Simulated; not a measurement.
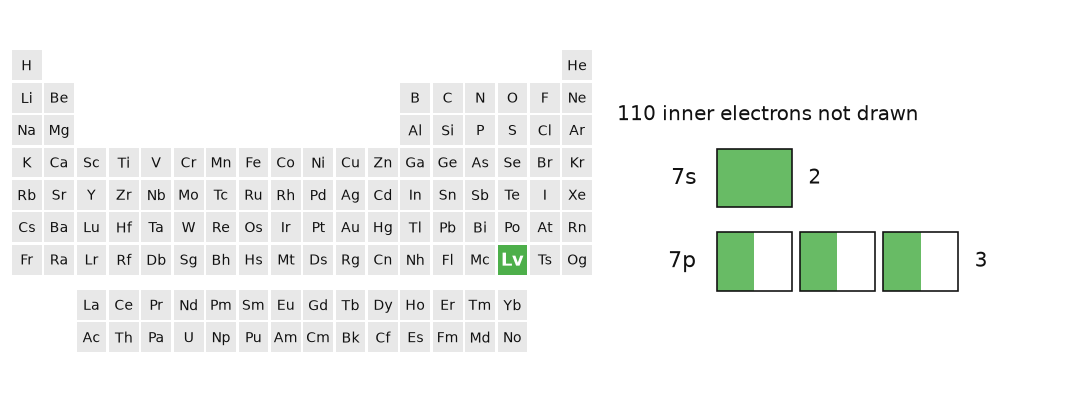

Left, the place of livermorium in the periodic table; right, the outer shells as the input fills them: a box for each of the 2l + 1 orbitals, shaded by the share of the shell that is filled, with the electron count at the right.

# Lv⁺: atomic calculation

The Lv⁺ ion in the configuration [Rn] 5f14 6d10 7s2 7p3 (7p1/2: 2, 7p3/2: 1). Computed at this level: Dirac Kohn-Sham, PBEsol, spin-unpolarised, spherical densities, finite nucleus (the in-house radial solver).

The input:
```
Z 116
configuration [Rn] 5f14 6d10 7s2 7p3
relativity Dirac
functional pbe_sol,pbe_sol
spin unpolarised
j_filling energy
nucleus finite rms 6.1036 fm
c 137.035999084
```

Energies in input and log are in hartree, lengths in bohr (the nuclear radius in fm).

Hardware: 1 CPU thread, shared host.

The program's output:
```
1s1/2   1   2.0000       -7751.54403110
2s1/2   1   2.0000       -1603.90748429
2p1/2   1   2.0000       -1569.90434063
2p3/2   1   4.0000       -1080.71321836
3s1/2   1   2.0000        -433.77600427
3p1/2   1   2.0000        -415.69449745
3p3/2   1   4.0000        -296.66938258
3d3/2   1   4.0000        -266.93571921
3d5/2   1   6.0000        -247.59150468
4s1/2   1   2.0000        -126.52367493
4p1/2   1   2.0000        -117.33133406
4p3/2   1   4.0000         -83.01005819
4d3/2   1   4.0000         -68.42739963
4d5/2   1   6.0000         -63.11921382
4f5/2   1   6.0000         -44.03327593
4f7/2   1   8.0000         -42.45292842
5s1/2   1   2.0000         -34.37975338
5p1/2   1   2.0000         -30.13860889
5p3/2   1   4.0000         -20.03788315
5d3/2   1   4.0000         -13.78996088
5d5/2   1   6.0000         -12.39990954
5f5/2   1   6.0000          -4.94014536
5f7/2   1   8.0000          -4.62657708
6s1/2   1   2.0000          -7.15428150
6p1/2   1   2.0000          -5.53247282
6p3/2   1   4.0000          -3.22543154
6d3/2   1   4.0000          -1.30230123
6d5/2   1   6.0000          -1.09760485
7s1/2   1   2.0000          -1.00729132
7p1/2   1   2.0000          -0.61758512
7p3/2   1   1.0000          -0.36107597
Etot -52228.21373825583
Ekin 77886.29162468045
Encl -147686.22102467285
Eh 18316.585157452893
Exc -744.8694957163246
err 1.91737862058928e-08
it 14
```

Orbitals:

| orbital | occupation | energy (eV) | ⟨r⟩ (bohr) | outer maximum (bohr) |
| --- | --- | --- | --- | --- |
| 1s | 2 | −210930.3 | 0.009157 | 0.00476 |
| 2s | 2 | −43644.5 | 0.03749 | 0.0322 |
| 2p1/2 | 2 | −42719.3 | 0.02865 | 0.0203 |
| 2p3/2 | 4 | −29407.7 | 0.04281 | 0.0331 |
| 3s | 2 | −11803.6 | 0.1001 | 0.0935 |
| 3p1/2 | 2 | −11311.6 | 0.09194 | 0.0845 |
| 3p3/2 | 4 | −8072.8 | 0.1172 | 0.109 |
| 3d3/2 | 4 | −7263.7 | 0.09964 | 0.0822 |
| 3d5/2 | 6 | −6737.3 | 0.1063 | 0.0881 |
| 4s | 2 | −3442.9 | 0.2148 | 0.208 |
| 4p1/2 | 2 | −3192.7 | 0.2096 | 0.201 |
| 4p3/2 | 4 | −2258.8 | 0.2553 | 0.246 |
| 4d3/2 | 4 | −1862.0 | 0.2462 | 0.232 |
| 4d5/2 | 6 | −1717.6 | 0.2580 | 0.243 |
| 4f5/2 | 6 | −1198.2 | 0.2369 | 0.198 |
| 4f7/2 | 8 | −1155.2 | 0.2423 | 0.202 |
| 5s | 2 | −935.521 | 0.4224 | 0.412 |
| 5p1/2 | 2 | −820.113 | 0.4270 | 0.413 |
| 5p3/2 | 4 | −545.259 | 0.5147 | 0.496 |
| 5d3/2 | 4 | −375.244 | 0.5397 | 0.510 |
| 5d5/2 | 6 | −337.419 | 0.5647 | 0.532 |
| 6s | 2 | −194.678 | 0.8446 | 0.803 |
| 6p1/2 | 2 | −150.546 | 0.8904 | 0.836 |
| 5f5/2 | 6 | −134.428 | 0.6347 | 0.562 |
| 5f7/2 | 8 | −125.896 | 0.6496 | 0.574 |
| 6p3/2 | 4 | −87.768 | 1.108 | 1.02 |
| 6d3/2 | 4 | −35.437 | 1.362 | 1.18 |
| 6d5/2 | 6 | −29.867 | 1.455 | 1.25 |
| 7s | 2 | −27.410 | 1.963 | 1.75 |
| 7p1/2 | 2 | −16.805 | 2.296 | 1.98 |
| 7p3/2 | 1 | −9.825 | 3.100 | 2.63 |

Slater integrals of the outer shells (hartree):

| integral | value |
| --- | --- |
| F0(7p3/2,7p3/2) | 0.2913 |
| F2(7p3/2,7p3/2) | 0.1587 |
| F0(7p3/2,7p1/2) | 0.3280 |
| F2(7p3/2,7p1/2) | 0.1644 |
| G0(7p3/2,7p1/2) | 0.2527 |
| G2(7p3/2,7p1/2) | 0.1430 |
| F0(7p3/2,7s1/2) | 0.3417 |
| G1(7p3/2,7s1/2) | 0.1408 |
| F0(7p3/2,6d5/2) | 0.3578 |
| F2(7p3/2,6d5/2) | 0.1170 |
| G1(7p3/2,6d5/2) | 0.0451 |
| G3(7p3/2,6d5/2) | 0.0378 |
| F0(7p1/2,7p1/2) | 0.3928 |
| F2(7p1/2,7p1/2) | 0.2144 |

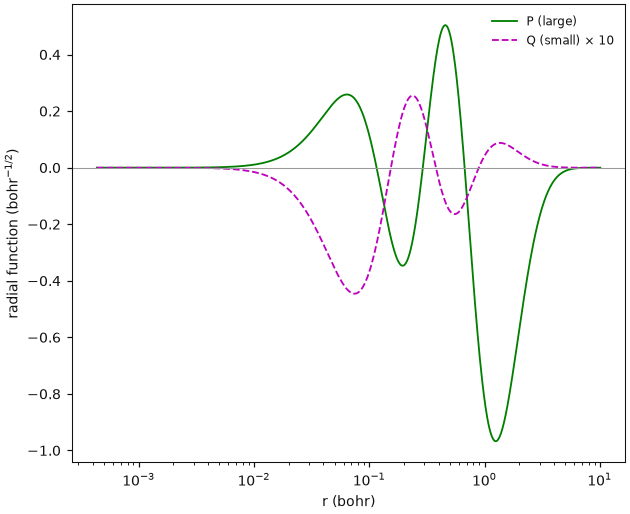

The large and small radial components of one occupied spinor. It is 6d5/2. The spinor has κ = −3: the large component has l = 2 and 3 radial nodes (r = 0.116, 0.291 and 0.672 bohr), the small one has l = 3. The small component carries 0.033 % of the norm; ⟨r⟩ = 1.45 bohr and the eigenvalue is −29.9 eV. The nodes of P give n − l − 1 and its extent picks the shell; Q has as many nodes as P for κ < 0 and one more for κ > 0.

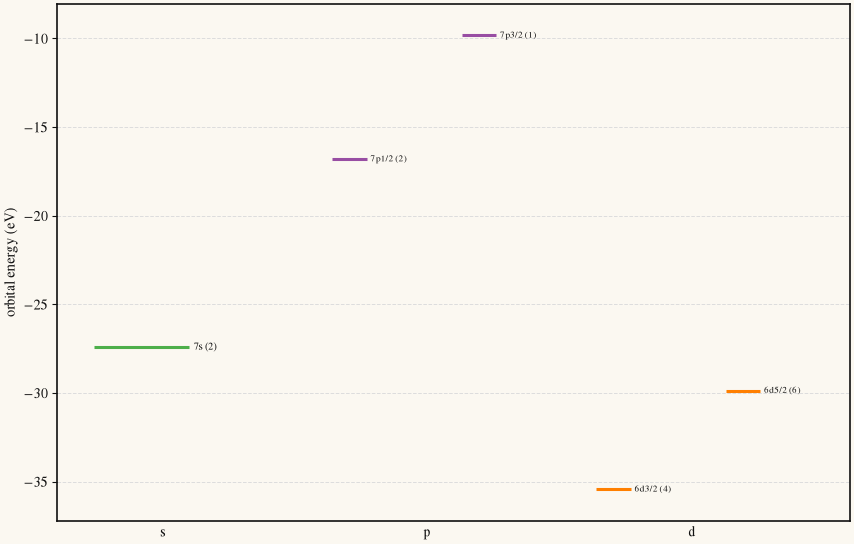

The outer levels are drawn (occupations in brackets, the lower j at the left of each column). The highest occupied level is 7p3/2 at −9.83 eV. The highest 3 occupied levels, from the top down, are 7p3/2 (−9.83 eV), 7p1/2 (−16.8 eV), 7s (−27.4 eV). Spin-orbit splittings: 7p 6.98 eV, 6d 5.57 eV.

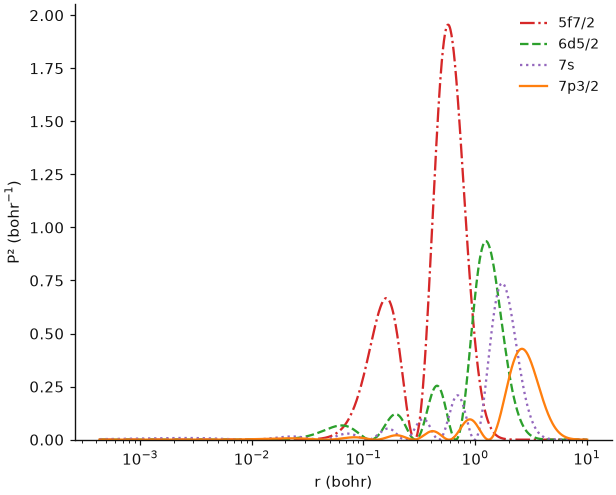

The radial probability densities P² (large components) of 7s, 6d5/2, 5f7/2 and 7p3/2. 5f7/2: outer maximum at 0.574 bohr, ⟨r⟩ = 0.650 bohr, 1 node, eigenvalue −125.9 eV; 6d5/2: outer maximum at 1.25 bohr, ⟨r⟩ = 1.45 bohr, 3 nodes, eigenvalue −29.9 eV; 7s: outer maximum at 1.75 bohr, ⟨r⟩ = 1.96 bohr, 6 nodes, eigenvalue −27.4 eV; 7p3/2: outer maximum at 2.63 bohr, ⟨r⟩ = 3.10 bohr, 5 nodes, eigenvalue −9.83 eV.

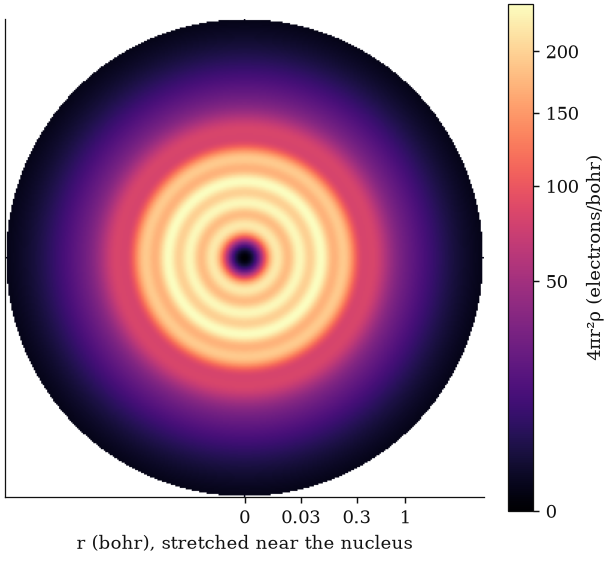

The radial density 4πr²ρ as a disc about the nucleus, with the radius drawn as r to the power 0.3. There are 5 maxima, at r = 0.00497, 0.0287, 0.0844, 0.199 and 0.456 bohr, parted by minima at 0.0128, 0.0506, 0.145 and 0.389 bohr, inside which lie 2.3, 10.4, 30.3 and 63.8 electrons. The outermost maximum rises little above the minimum before it. The configuration has 7 principal shells, so not every shell has a maximum of its own.

Results in brief:

| quantity | value |
| --- | --- |
| outcome | converged |
| total energy | −52228.2137 hartree |
| kinetic energy | 77886.2916 hartree |
| electron–nucleus energy | −147686.2210 hartree |
| Hartree energy | 18316.5852 hartree |
| exchange–correlation energy | −744.869496 hartree |
| radius at density 0.001 e/bohr³ | 4.33 bohr |
| SCF iterations | 14 |

Cost: the run behind this needed 0.23 s of wall time on one thread (processor not recorded).
